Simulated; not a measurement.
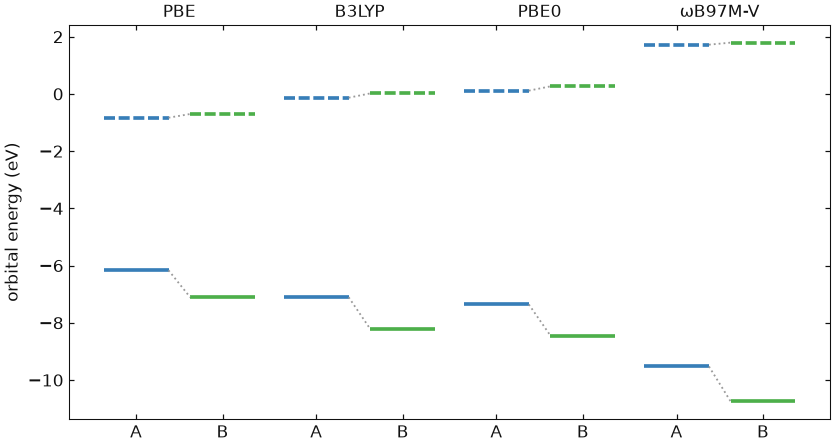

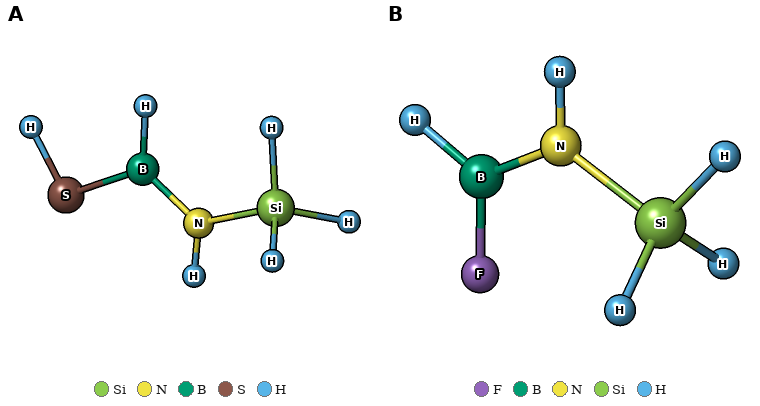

One change: A, BSiNH₆S (SMILES [SiH3]NBS), becomes B, BSiNH₅F (SMILES FBN[SiH3]). SH on B is replaced by F. HOMO (solid) and LUMO (dashed) computed in def2-TZVPP at PBE0-D4/def2-TZVP geometries, both minima by their frequencies, gas phase. Empty levels above zero depend strongly on the basis.

Q: What does the change do to HOMO and LUMO?

A: PBE: the HOMO falls by 0.94 eV, the LUMO rises by 0.13 eV, and the separation goes from 5.33 to 6.40 eV. B3LYP: the HOMO falls by 1.11 eV, the LUMO rises by 0.15 eV, and the separation goes from 6.97 to 8.24 eV. PBE0: the HOMO falls by 1.09 eV, the LUMO rises by 0.15 eV, and the separation goes from 7.47 to 8.71 eV. ωB97M-V: the HOMO falls by 1.22 eV, the LUMO rises by 0.07 eV, and the separation goes from 11.25 to 12.54 eV.

Q: Do the functionals agree on the effect?

A: They agree on the direction for both levels; the HOMO shift lies between −1.22 and −0.94 eV and the LUMO shift between 0.07 and 0.15 eV, while the separations themselves differ by up to 6.1 eV between functionals.

Caveats: one conformer of each flexible molecule.
